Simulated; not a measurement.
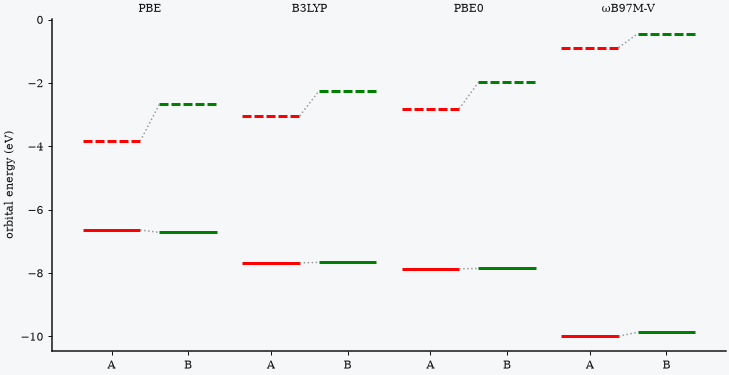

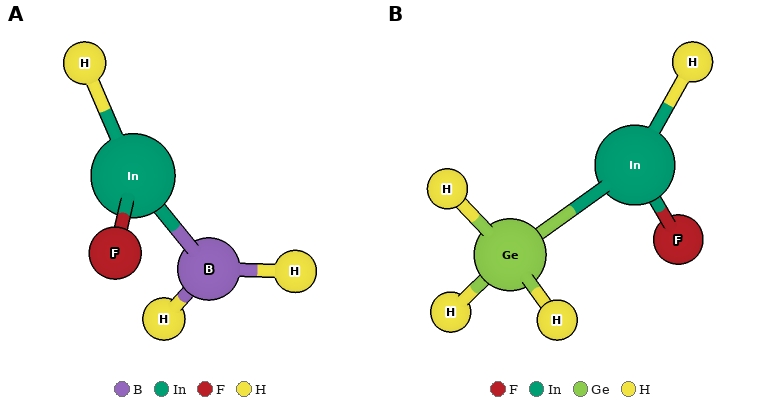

One change: A, InBH₃F (SMILES [BH2][InH][F]), becomes B, InGeH₄F (SMILES [F][InH][GeH3]). BH₂ on In is replaced by GeH₃. HOMO (solid) and LUMO (dashed) computed in def2-TZVPP at PBE0-D4/def2-TZVP geometries, both minima by their frequencies, gas phase.

> What does the change do to HOMO and LUMO?

PBE: the HOMO falls by 0.07 eV, the LUMO rises by 1.16 eV, and the separation goes from 2.81 to 4.04 eV. B3LYP: the HOMO rises by 0.02 eV, the LUMO rises by 0.79 eV, and the separation goes from 4.64 to 5.41 eV. PBE0: the HOMO hardly moves, the LUMO rises by 0.83 eV, and the separation goes from 5.05 to 5.87 eV. ωB97M-V: the HOMO rises by 0.12 eV, the LUMO rises by 0.44 eV, and the separation goes from 9.11 to 9.42 eV.

> Do the functionals agree on the effect?

Not on every direction; the HOMO shift lies between −0.07 and 0.12 eV and the LUMO shift between 0.44 and 1.16 eV, while the separations themselves differ by up to 6.3 eV between functionals.

Note: core potentials past krypton; spin-orbit coupling is left out, and with In it can shift these values.
